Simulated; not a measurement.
# Run report: AlGa$_{3}$Sb$_{4}$, single-point calculation

System: AlGa$_{3}$Sb$_{4}$ (R3m, 8 atoms in the cell).
Method: DFT, r2SCAN, plane waves, PAW.

The structure was built on a prototype by a generator; it need not be a known phase. The run did not end well. The geometry comes from this level: r2SCAN. Figures and captions count atoms from 1; the log counts them from 0 in places.

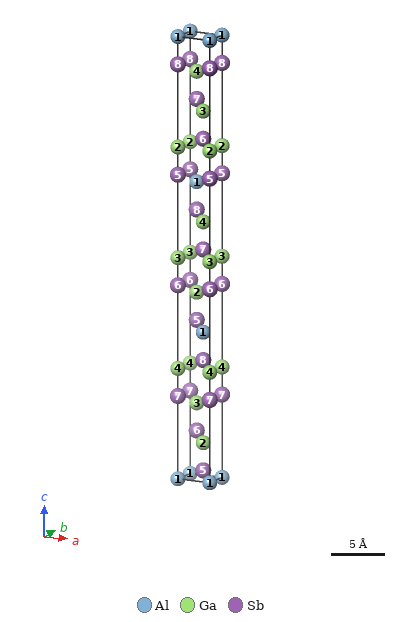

*The structure (spheres-only view of the cell 3 times as large as that of the calculation, set on its symmetry axes, seen slightly off an axis; atoms are numbered from 1 in the order of the input).*

The input:
```yaml
crystal:
  lattice:
    - [2.1737228544, 1.2549994751, 14.1751382505]
    - [-2.1737228544, 1.2549994751, 14.1751382505]
    - [0.0, -2.5099989503, 14.1751382505]
  atoms:
    - { symbol: Al, position: [0.9998836738, -0.0001163262, -0.0001163262] }
    - { symbol: Ga, position: [0.2497194923, 0.2497194923, 0.2497194923] }
    - { symbol: Ga, position: [0.4999661277, 0.4999661277, 0.4999661277] }
    - { symbol: Ga, position: [0.7502887762, 0.7502887762, 0.7502887762] }
    - { symbol: Sb, position: [0.3122761393, 0.3122761393, 0.3122761393] }
    - { symbol: Sb, position: [0.5623960591, 0.5623960591, 0.5623960591] }
    - { symbol: Sb, position: [0.8126667846, 0.8126667846, 0.8126667846] }
    - { symbol: Sb, position: [0.0628029468, 0.0628029468, 0.0628029468] }
kpoints:
  mp_grid: { grid: [6, 6, 6] }
hamiltonian:
  xc: r2scan
scf:
  occupations: { method: fixed }
dielectric: {}
```

Log:
```
Engine: dft, x86_64-unknown-linux-gnu
Pseudopotentials: kind: paw
Pseudopotential: Al, paw, valence charge 3, recommended cutoff 500 eV (meta_gga), Al.paw
Pseudopotential: Ga, paw, valence charge 13, recommended cutoff 500 eV (meta_gga), Ga.paw
Pseudopotential: Sb, paw, valence charge 15, recommended cutoff 500 eV (meta_gga), Sb.paw
Functional definition: r2SCAN
  parameter k0 = 0.174
  parameter k1 = 0.065
  parameter a1 = 4.9479
  exchange = r2scan_x(k0 = k0, k1 = k1, a1 = a1)
  correlation = r2scan_c
Crystal: 8 atoms, lattice volume = 232.020 Å³
Basis set: ecut = 500 eV, 5859 PW (Γ), exchange–correlation on 432×432×432 points (64 copies of the dense FFT grid, shifted against one another)
Bands: 62, of which v1, the nominal top of the filled ones, is band 51 counted from 1 (50 counted from 0)
Symmetry: 6 space group operations
k-points: 68 of 216 (irreducible under 2 space group operations, time reversal used)
Non-local potential: Al, projectors of the file, l = 0: 2, l = 1: 2, l = 2: 1
Non-local potential: Ga, projectors of the file, l = 0: 2, l = 1: 2, l = 2: 3, l = 3: 1
Non-local potential: Sb, projectors of the file, l = 0: 2, l = 1: 2, l = 2: 2, l = 3: 2
PAW form: soft (Blöchl's): semilocal exchange-correlation on the pseudo side does not see the compensation charge
PAW frozen core: Al, regenerated for the run's functional (the file was generated under x = pbe(κ = 0.804, μ = 0.2195149727645171), c = pbe(β = 0.06672455060314922))
PAW frozen core: Ga, regenerated for the run's functional (the file was generated under x = pbe(κ = 0.804, μ = 0.2195149727645171), c = pbe(β = 0.06672455060314922))
PAW frozen core: Sb, regenerated for the run's functional (the file was generated under x = pbe(κ = 0.804, μ = 0.2195149727645171), c = pbe(β = 0.06672455060314922))
PAW one-centre angular grid: Al, 302 points (default); XC on 160 Gauss nodes
PAW one-centre angular grid: Ga, 590 points (default); XC on 160 Gauss nodes
PAW one-centre angular grid: Sb, 590 points (default); XC on 160 Gauss nodes
Initial density: superposition of atomic densities (neutral atoms: chi_scale 0, normalization atom), corrected by the library's trained network
Initial wavefunctions: pseudopotential atomic-orbital guess
Functional: x = r2scan, c = r2scan; τ floored in thin density (d = 2e-4 eV/Å³)
SCF iter   1: F=—  HF=-37909.577897 eV  |F-HF|=—  |Δ(HF+E_count)|=         —  Δρ=7.03e-3  dr2=6.40e-2  dr2_τ=1.56e-2  ethr=1.77e-3  ⟨swp⟩=4.9  Hψ=13572  notcnv=0  defer=583
preconditioner: auto → Resta (q_TF=auto, 2.379 Å⁻¹)  ε∞=3.0  [insulator: Δε(μ)=0.482 eV  Ē_g=13.624 eV  n_scr=58 (ndim 8)  ℏωp=19.2 eV  f_vac=0.072  ε∞_Penn≈3.0]
SCF iter   2: F=—  HF=-37909.615645 eV  |F-HF|=—  |Δ(HF+E_count)|=   3.77e-2  Δρ=2.15e-3  dr2=7.67e-3  dr2_τ=1.48e-4  ethr=6.28e-5  ⟨swp⟩=2.7  Hψ=7228  notcnv=0  defer=607
SCF iter   3: F=—  HF=-37909.614816 eV  |F-HF|=—  |Δ(HF+E_count)|=   8.29e-4  Δρ=1.65e-3  dr2=3.13e-3  dr2_τ=3.47e-5  ethr=7.51e-6  ⟨swp⟩=2.0  Hψ=6129  notcnv=0  defer=612
SCF iter   4: F=—  HF=-37909.615259 eV  |F-HF|=—  |Δ(HF+E_count)|=   4.43e-4  Δρ=6.66e-4  dr2=6.86e-4  dr2_τ=7.49e-6  ethr=3.07e-6  ⟨swp⟩=2.0  Hψ=4350  notcnv=0  defer=612
SCF iter   5: F=—  HF=-37909.615549 eV  |F-HF|=—  |Δ(HF+E_count)|=   2.90e-4  Δρ=1.45e-4  dr2=5.29e-5  dr2_τ=4.49e-7  ethr=6.72e-7  ⟨swp⟩=2.0  Hψ=4740  notcnv=0  defer=592
SCF iter   6: F=—  HF=-37909.614638 eV  |F-HF|=—  |Δ(HF+E_count)|=   9.11e-4  Δρ=3.45e-5  dr2=4.55e-6  dr2_τ=5.51e-8  ethr=5.18e-8  ⟨swp⟩=2.0  Hψ=4896  notcnv=0  defer=350
SCF iter   7: F=—  HF=-37909.615448 eV  |F-HF|=—  |Δ(HF+E_count)|=   8.10e-4  Δρ=1.03e-5  dr2=4.30e-7  dr2_τ=1.04e-8  ethr=4.46e-9  ⟨swp⟩=2.0  Hψ=6057  notcnv=0  defer=331
SCF iter   8: F=—  HF=-37909.615448 eV  |F-HF|=—  |Δ(HF+E_count)|=   1.31e-7  Δρ=4.65e-6  dr2=9.94e-8  dr2_τ=1.01e-9  ethr=4.21e-10  ⟨swp⟩=2.0  Hψ=5999  notcnv=0  defer=331
SCF iter   9: F=—  HF=-37909.615448 eV  |F-HF|=—  |Δ(HF+E_count)|=   9.09e-9  Δρ=1.84e-6  dr2=1.24e-8  dr2_τ=1.60e-10  ethr=9.74e-11  ⟨swp⟩=2.0  Hψ=5993  notcnv=0  defer=331
SCF iter  10: F=—  HF=-37909.615448 eV  |F-HF|=—  |Δ(HF+E_count)|=  6.26e-10  Δρ=6.36e-7  dr2=1.25e-9  dr2_τ=3.26e-11  ethr=1.21e-11  ⟨swp⟩=2.0  Hψ=5993  notcnv=0  defer=331
SCF iter  11: F=—  HF=-37909.615448 eV  |F-HF|=—  |Δ(HF+E_count)|=  3.64e-10  Δρ=2.14e-7  dr2=1.55e-10  dr2_τ=1.79e-12  ethr=1.22e-12  ⟨swp⟩=2.0  Hψ=5925  notcnv=0  defer=331
SCF iter  12: F=-37909.615448 eV  HF=-37909.615448 eV  |F-HF|=0.00e0  |Δ(HF+E_count)|=    0.00e0  Δρ=7.74e-8  dr2=2.87e-11  dr2_τ=3.01e-13  ethr=1.00e-12  ⟨swp⟩=12.5  Hψ=18257  notcnv=0
SCF 1 converged in 12 iterations: F = -37909.615448 eV  dr2 = 2.87e-11
  greatest PAW one-centre occupation: 0.993 electrons in one spin orbital (limit 2), on the Ga atom at site 1 (counted from 0), in its partial waves of l = 2
the response reads at least the filled bands of the reference SCF and the lowest empty band at each k-point, and that SCF's band table does not vouch for those bands. The notice of the band table in this run's record says why
NSCF: frozen V_eff on 1 k-points
NSCF: frozen V_eff on 1 k-points
NSCF: frozen V_eff on 1 k-points
NSCF: frozen V_eff on 1 k-points
NSCF: frozen V_eff on 1 k-points
DFPT response loops at Γ: preconditioner auto → Resta (q_TF=auto, 2.379 Å⁻¹)  ε∞=10.3 (no band partly filled); β = 1.00, the filter's whole step (`scf.mixing.beta` (0.50) is not read by the response loops at its default; to damp them type it under 1.00, their step now; it binds the ground state too); Broyden in place of MSR1
── the response to a field inside a basis, on 10×10×10 k-points: an SCF that follows is theirs, and a resumed run solves both again ──
Bands: 52, of which v1, the nominal top of the filled ones, is band 51 counted from 1 (50 counted from 0)
k-points: 110
Initial density: handed on by an earlier stage of this run
Initial wavefunctions: pseudopotential atomic-orbital guess (no wavefunctions were taken with the density)
Eigensolver: Dense (110 Hₖ)
SCF iter   1: F=—  HF=-37909.125206 eV  |F-HF|=—  |Δ(HF+E_count)|=         —  Δρ=5.84e-4  dr2=7.95e-4  dr2_τ=1.73e-5  ethr=1.00e-1
preconditioner: auto → Resta (q_TF=auto, 2.379 Å⁻¹)  ε∞=3.7  [insulator: Δε(μ)=0.560 eV  Ē_g=11.679 eV  n_scr=58 (ndim 8)  ℏωp=19.2 eV  f_vac=0.064  ε∞_Penn≈3.7]
SCF iter   2: F=—  HF=-37909.125201 eV  |F-HF|=—  |Δ(HF+E_count)|=   5.41e-6  Δρ=3.35e-4  dr2=2.60e-4  dr2_τ=2.95e-6  ethr=7.79e-7
SCF iter   3: F=—  HF=-37909.125245 eV  |F-HF|=—  |Δ(HF+E_count)|=   4.42e-5  Δρ=1.30e-4  dr2=4.93e-5  dr2_τ=4.45e-7  ethr=2.55e-7
SCF iter   4: F=—  HF=-37909.125242 eV  |F-HF|=—  |Δ(HF+E_count)|=   2.84e-6  Δρ=2.82e-5  dr2=3.19e-6  dr2_τ=2.94e-8  ethr=4.83e-8
SCF iter   5: F=—  HF=-37909.125243 eV  |F-HF|=—  |Δ(HF+E_count)|=   6.97e-7  Δρ=8.71e-6  dr2=4.68e-7  dr2_τ=3.96e-9  ethr=3.13e-9
SCF iter   6: F=-37909.125243 eV  HF=-37909.125243 eV  |F-HF|=4.48e-8  |Δ(HF+E_count)|=   1.48e-8  Δρ=3.05e-6  dr2=6.95e-8  dr2_τ=5.77e-10  ethr=4.59e-10
SCF 1 converged in 6 iterations: F = -37909.125243 eV  dr2 = 6.95e-8
  greatest PAW one-centre occupation: 0.993 electrons in one spin orbital (limit 2), on the Ga atom at site 3 (counted from 0), in its partial waves of l = 2
DFPT response loops at Γ: mixed as the last ones told, above
```

Outcome:

| quantity | value |
| --- | --- |
| outcome | stopped at the time limit |
| space group (tolerance 0.01 Å) | R3m (160) |
| hardware | 1 × NVIDIA H100 80GB HBM3, 2 threads of AMD EPYC (Zen 3), 288 GiB of memory available, shared host |
| wall time | 7.4 min (CPU time 13 min) |
| peak memory | 19 GiB |

The run was cut off by its time limit, so the output is incomplete.
